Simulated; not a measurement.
**Cl₂GaH₄NO: density, localisation and related maps**

The calculation's input:

```
crystal:
  periodic: [false, false, false]
  atoms:
    - { symbol: Ga, position_ang: [-1.13283, -0.70594, -0.321649] }
    - { symbol: "N", position_ang: [1.390902, 1.25017, 0.084043] }
    - { symbol: Cl, position_ang: [-0.357996, -2.090467, -1.779918] }
    - { symbol: Cl, position_ang: [-2.619146, 0.748579, -0.839929] }
    - { symbol: H, position_ang: [0.949049, 0.670174, 0.806999] }
    - { symbol: O, position_ang: [-0.629266, -0.831164, 1.454297] }
    - { symbol: H, position_ang: [1.751641, 0.657272, -0.673761] }
    - { symbol: H, position_ang: [0.713415, 1.924172, -0.292531] }
    - { symbol: H, position_ang: [-0.065669, -1.622795, 1.562349] }
basis:
  gaussian: { orbitals: def2-SVP }
hamiltonian:
  xc: pbe
relax:
  f_tol: 0.03
  max_steps: 50
output:
  orbitals: {}
```

Run with:

```sh
dft run input.yaml --threads 2 --pin off --max-ram 3072MiB --backend cpu --events-out ev --progress --plain --runs-dir out
```

The fields are those of the run's last geometry, not of the input's.

Theory: RKS PBE/def2-SVP.

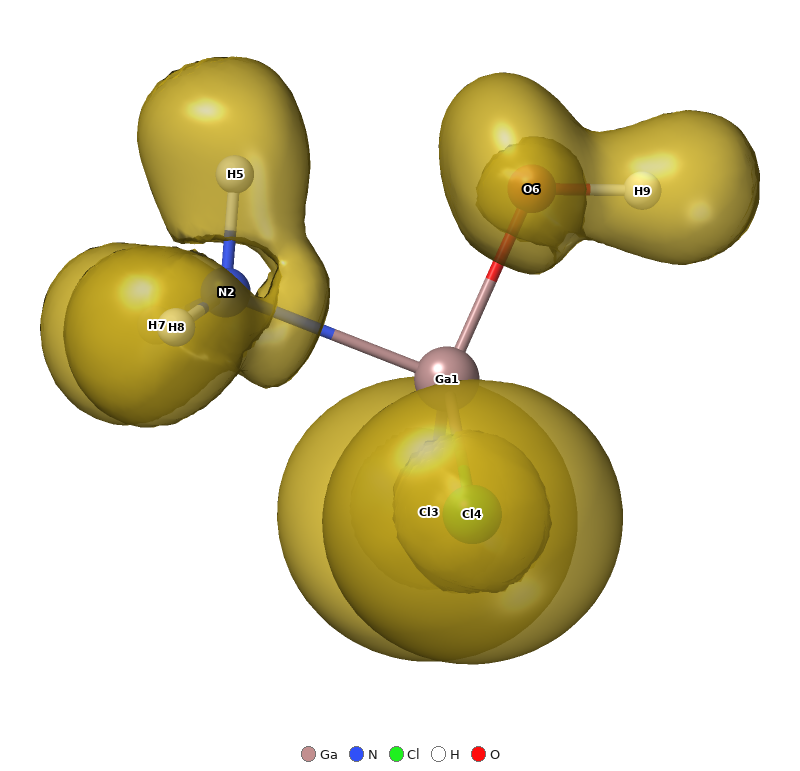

Figure 1. Isosurface of the ELF at 0.75 (yellow), seen across its widest extent. Core shells and regions of very low density are left out.

### Where are the electrons localised?

The surface consists of two regions wrapped around Cl (the valence shell of each), one joined region spread over several atoms (H, N), in which their bonds and any lone pairs are merged and one joined region spread over several atoms (H, O), in which their bonds and any lone pairs are merged. Along the contacts the grid gives the following. Ga–O (1.82 Å): the ELF peaks at about 0.85 in the valence shell of O, 0.6 Å from its nucleus, and is about 0.20 at the midpoint. Ga–N (2.08 Å): the ELF peaks at about 0.95 in the valence shell of N, 0.7 Å from its nucleus, and is about 0.35 at the midpoint.

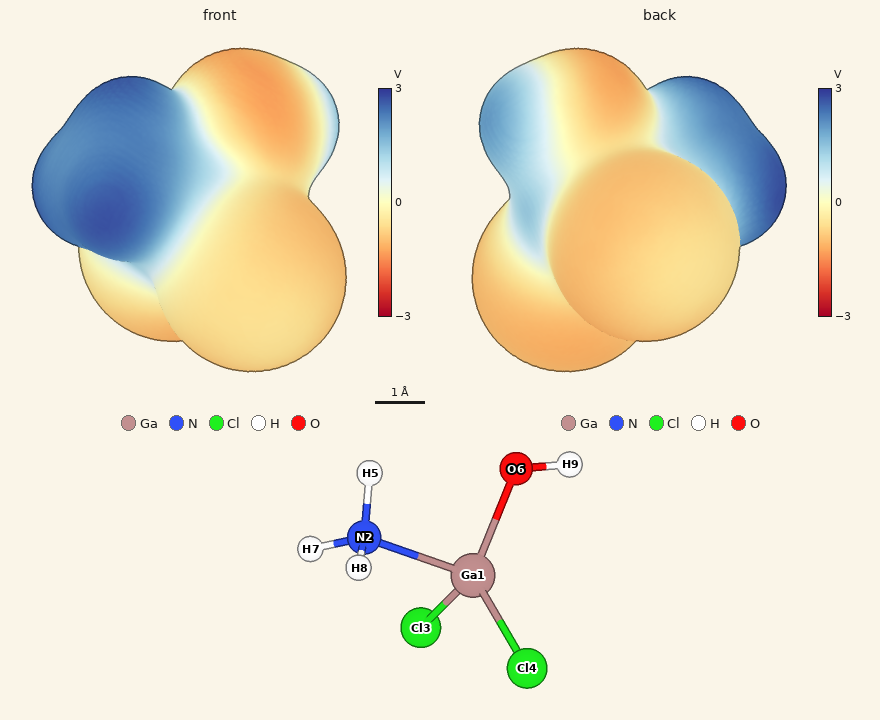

Figure 2. The molecular electrostatic potential painted on the density surface at 0.002 e/bohr³, seen from the front and from behind; the colour scale runs from red (negative) to blue (positive). The bare structure is drawn below in the same view.

### Describe the electrostatic potential map.

The most negative region (about −1.3 V) lies over O6, the most positive (about +2.7 V) over H7 and H8. O6 is a likely acceptor of a hydrogen bond.

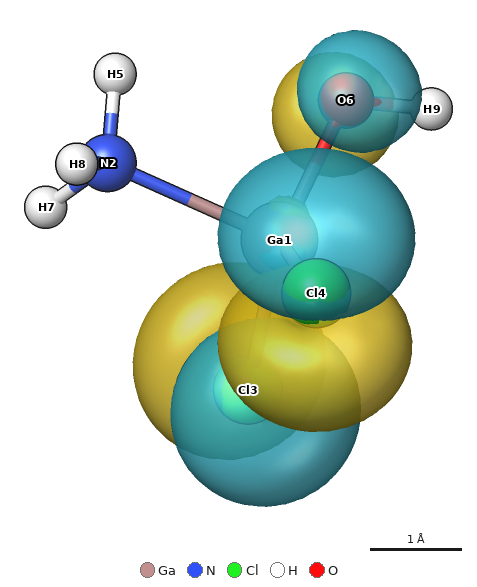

Figure 3. The HOMO−1 at ±0.1 Å⁻³ᐟ² (yellow and cyan are the two phases), seen at a tilt.

### What is the character of this orbital?

By Hirshfeld shares it lies mainly on Cl4 (about 40 %), Cl3 (about 40 %), O6 (about 10 %) and Ga1 (about 5 %); largely a combination of lone pairs on Cl4, Cl3 and O6. Its energy is −6.75 eV.

The PBE/def2-SVP relaxation behind this (9 atoms in its input) took 23 s of wall time on 2 threads of Intel Xeon Platinum 8488C (Sapphire Rapids), with a peak memory of 0.19 GiB. The host was shared, so the time is rough. The program was a development build.
